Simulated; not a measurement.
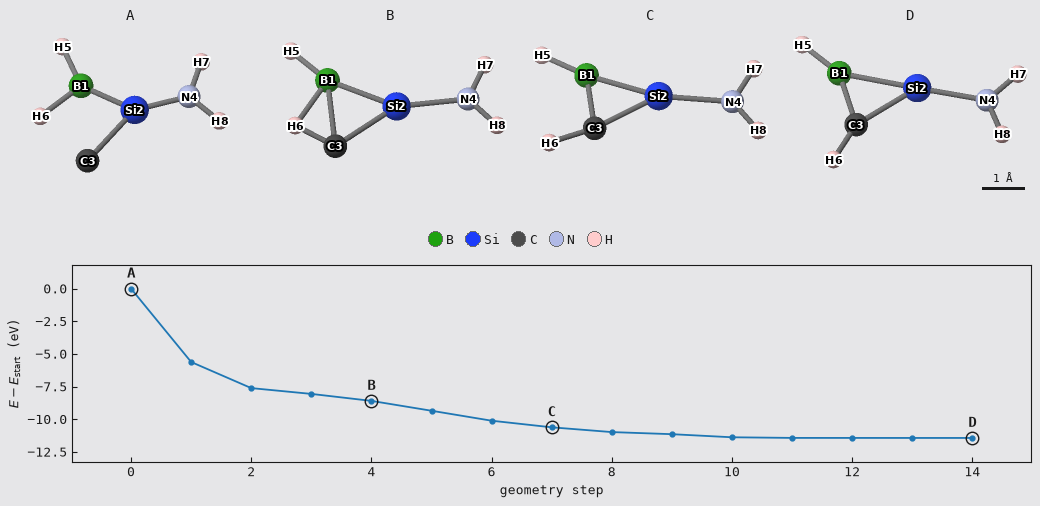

Frames of a relaxation of CH4BNSi, marked on the history of the run. Style: ball-and-stick. Shown at a tilt.



All numbers below come from an electronic-structure code, RKS PBE-D4/def2-SVP. Set-up: force threshold 0.03 eV/Å; at most 250 steps.

Q: What happens along the run?

A: The atom that moves furthest after the best rigid fit is H6 (1.25 Å). By element the largest moves are H 1.25 Å, C 1.05 Å, B 0.63 Å, Si 0.61 Å, N 0.45 Å. Some distances before and after: B1–H6 1.275 → 2.402 Å, B1–C3 2.095 → 1.494 Å, C3–H6 1.694 → 1.102 Å, B1–Si2 1.462 → 1.917 Å. New bonds form, among them: B1–C3 (2.09 → 1.49 Å), C3–H6 (1.69 → 1.10 Å). Bonds break, among them: B1–H6 (1.27 → 2.40 Å). Bond angles that change, for instance: B1–Si2–N4 136.7° → 179.0°, B1–Si2–C3 79.7° → 47.8°, C3–Si2–N4 143.6° → 133.2°. Over 14 geometry steps the energy falls by 11.434 eV. The largest force component goes from 24 to 0.0082 eV/Å. From step 0 to 4: H5 moves most (0.76 Å), energy −8.596 eV. From step 4 to 7: H6 moves most (0.51 Å), energy −2.023 eV. From step 7 to 14: H6 moves most (0.74 Å), energy −0.814 eV.

```csv
step,"E − E(0), eV","largest force component, eV/Å"
0,0.0000,24.4710
1,-5.6183,8.9402
2,-7.6168,2.9639
3,-8.0613,3.5524
4,-8.5964,1.7937
5,-9.3516,2.2635
6,-10.1140,2.4775
7,-10.6199,2.0722
8,-10.9848,1.6604
9,-11.1457,1.9459
10,-11.3826,1.1277
11,-11.4307,0.1375
12,-11.4321,0.2489
13,-11.4336,0.0346
14,-11.4337,0.0082
```

Run time: the run behind this (8 atoms in its input) took 22 s on 2 threads of Arm Neoverse V1. Command: `dft run in.yaml --threads 2 --pin off --events-out ev --progress --plain --max-ram 4352MiB`. The host was shared with other jobs. The program was a development build.
